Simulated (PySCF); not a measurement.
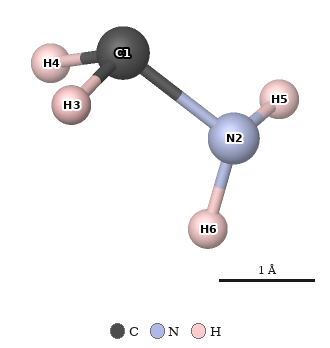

The starting structure (ball-and-stick view, seen at a tilt; atoms are numbered from 1 in the order of the input). Bond lengths as drawn: C–H 1.14 to 1.17 Å, C–N 1.50 Å and H–N 1.02 to 1.04 Å.

Geometry relaxation of CH$_{4}$N (charge −1)

The run: geometry relaxation of CH$_{4}$N (aminomethyl anion), charge −1, SMILES [CH2-]N. Method and program: PBE0-D3(BJ)/ma-def2-SVP geometry optimisation, gas phase (PySCF 2.14.0).

### Input
```
{"job": {"xc": "PBE0", "basis": "ma-def2-SVP", "d3": "d3bj", "grid": 1, "kind": "geom"}, "charge": -1, "multiplicity": 1}
C     -0.724590     0.189553     0.366176
N      0.733322    -0.173778     0.283591
H     -1.257493    -0.814089     0.252598
H     -1.005946     0.716101    -0.634888
H      1.253695     0.707415     0.303571
H      1.007256    -0.621222    -0.614197
```

The first line tells a small driver script what to run in PySCF; the rest is the geometry in Å.

Hardware: 1 CPU thread, shared host.

Run as:
```bash
OMP_NUM_THREADS=1 python <driver script> task.json out
```

### What the program printed
```
step   0  E = -94.98963384  max force = 0.024684
step   1  E = -94.99275336  max force = 0.019960
step   2  E = -94.99406766  max force = 0.004475
step   3  E = -94.99430391  max force = 0.003432
step   4  E = -94.99442374  max force = 0.000753
step   5  E = -94.99443340  max force = 0.000491
step   6  E = -94.99443540  max force = 0.000263
optimisation converged
```

### Trajectory as extended XYZ (Å, eV, eV/Å), 7 frames, from step=0 to step=6
```
6
Properties=species:S:1:pos:R:3:forces:R:3 step=0 energy=-2584.79959
C    -0.7246    0.1895    0.3662   -0.2286  -0.5461  -1.2693
N     0.7333   -0.1738    0.2836    0.1494   0.2511  -0.2923
H    -1.2575   -0.8141    0.2526    0.0722   0.6135   0.3423
H    -1.0059    0.7161   -0.6349    0.0187  -0.2730   0.7521
H     1.2537    0.7074    0.3036    0.0549  -0.2908   0.1360
H     1.0073   -0.6212   -0.6142   -0.0665   0.2453   0.3312
6
Properties=species:S:1:pos:R:3:forces:R:3 step=1 energy=-2584.88448
C    -0.7150    0.3683    0.1211    0.3073  -0.5024   1.0264
N     0.7302   -0.0021    0.2707   -0.1325  -0.1829  -0.2839
H    -1.2559   -0.3592    0.7939   -0.0449   0.4486  -0.1024
H    -1.0836    0.1209   -0.8848   -0.1841  -0.0701  -0.7509
H     1.3284    0.7286   -0.0984    0.0283   0.1882   0.0194
H     1.0013   -0.8525   -0.2473    0.0260   0.1187   0.0914
6
Properties=species:S:1:pos:R:3:forces:R:3 step=2 energy=-2584.92024
C    -0.7062    0.3383    0.1333    0.1584  -0.2301  -0.1548
N     0.7400   -0.0196    0.2620   -0.2224   0.0194  -0.0986
H    -1.2957   -0.3203    0.8170    0.0934   0.1126   0.0116
H    -1.0868    0.1134   -0.9047    0.0351   0.0637   0.1333
H     1.3200    0.7418   -0.0827   -0.0574  -0.0008   0.0826
H     1.0342   -0.8495   -0.2698   -0.0071   0.0352   0.0258
6
Properties=species:S:1:pos:R:3:forces:R:3 step=3 energy=-2584.92667
C    -0.7006    0.3279    0.1257    0.0513  -0.0901  -0.1765
N     0.7354   -0.0271    0.2558   -0.0870   0.0733  -0.0394
H    -1.2914   -0.3018    0.8262   -0.0167   0.0106   0.0595
H    -1.0904    0.1079   -0.9077    0.0216   0.0345   0.1179
H     1.3121    0.7456   -0.0650    0.0171  -0.0261   0.0518
H     1.0404   -0.8485   -0.2799    0.0137  -0.0022  -0.0133
6
Properties=species:S:1:pos:R:3:forces:R:3 step=4 energy=-2584.92993
C    -0.6981    0.3154    0.1140   -0.0156   0.0282  -0.0387
N     0.7317   -0.0319    0.2451   -0.0133   0.0086  -0.0004
H    -1.2935   -0.2800    0.8392   -0.0140  -0.0188   0.0328
H    -1.1017    0.0970   -0.9079    0.0066  -0.0097   0.0106
H     1.3160    0.7477   -0.0395    0.0255  -0.0050   0.0103
H     1.0511   -0.8441   -0.2958    0.0109  -0.0034  -0.0146
6
Properties=species:S:1:pos:R:3:forces:R:3 step=5 energy=-2584.93020
C    -0.6992    0.3146    0.1116   -0.0113   0.0253  -0.0021
N     0.7304   -0.0322    0.2421    0.0095  -0.0140   0.0007
H    -1.2932   -0.2758    0.8433   -0.0031  -0.0059   0.0034
H    -1.1041    0.0917   -0.9079   -0.0032  -0.0121  -0.0009
H     1.3195    0.7475   -0.0324    0.0058   0.0017   0.0029
H     1.0521   -0.8417   -0.3016    0.0022   0.0050  -0.0040
6
Properties=species:S:1:pos:R:3:forces:R:3 step=6 energy=-2584.93025
C    -0.6998    0.3154    0.1109   -0.0008   0.0135   0.0035
N     0.7301   -0.0324    0.2409    0.0098  -0.0128   0.0013
H    -1.2928   -0.2740    0.8450    0.0002  -0.0009  -0.0027
H    -1.1054    0.0877   -0.9072   -0.0029  -0.0073  -0.0017
H     1.3212    0.7475   -0.0290   -0.0043   0.0029   0.0004
H     1.0522   -0.8400   -0.3054   -0.0020   0.0046  -0.0008
```

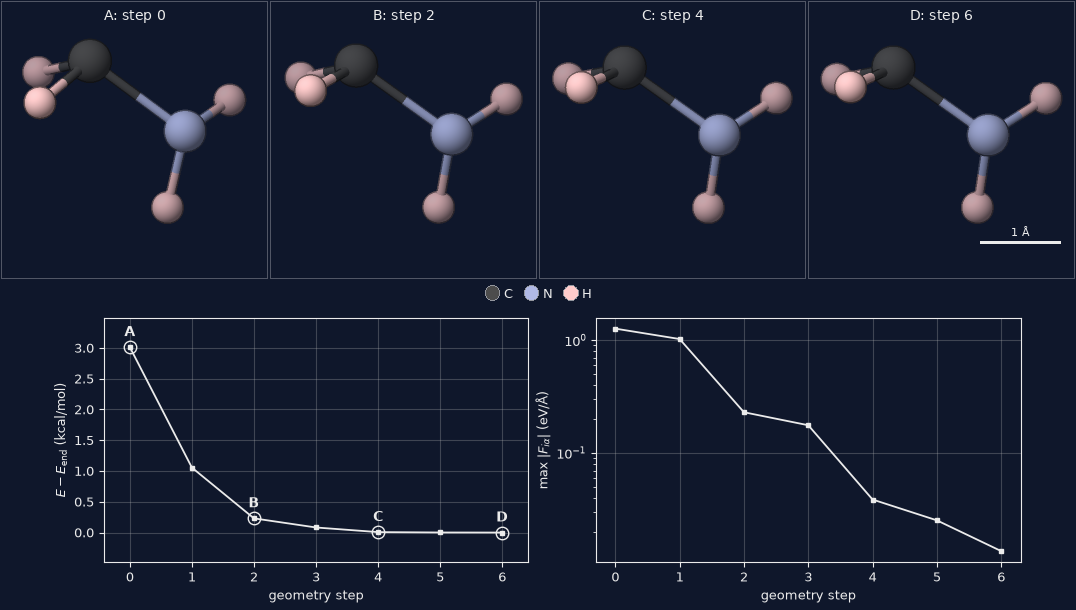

Frames of the relaxation (ball-and-stick view, seen at a tilt) above the curves, on which the letters mark them (steps are counted from 0).

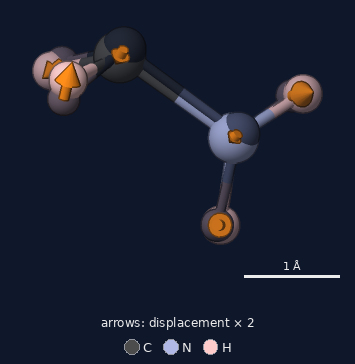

Start (faint) and end (solid) with the displacements as orange arrows, magnified 2 times (ball-and-stick view, seen at a tilt). The two geometries are laid on each other by the best rigid fit. The energy falls by 3.01 kcal/mol in 6 geometry steps. The largest force component goes from 1.3 to 0.013 eV/Å. The largest moves after the best rigid fit, 0.22 Å, are those of H3 and H5. Largest moves by element: H 0.22 Å, C 0.12 Å, N 0.08 Å. Among the contacts that change: C1–H4 1.166 → 1.119 Å, C1–H3 1.142 → 1.113 Å, C1–N2 1.505 → 1.477 Å, N2–H6 1.040 → 1.027 Å. Among the angles that change: H3–C1–H4 101.5° → 107.4°, N2–C1–H3 103.6° → 109.5°, N2–C1–H4 107.2° → 112.5°. (Atoms are counted from 1 in the order of the input.)

### Results in brief

```json
{"quantity": "outcome", "value": "converged"}
{"quantity": "total energy", "value": "−94.994435 hartree"}
{"quantity": "point group", "value": "C1"}
{"quantity": "wall time", "value": "3 s"}
{"quantity": "peak memory", "value": "0.29 GiB"}
```

Hardware: one thread of Intel Xeon 6975P-C. The machine was shared with other jobs.
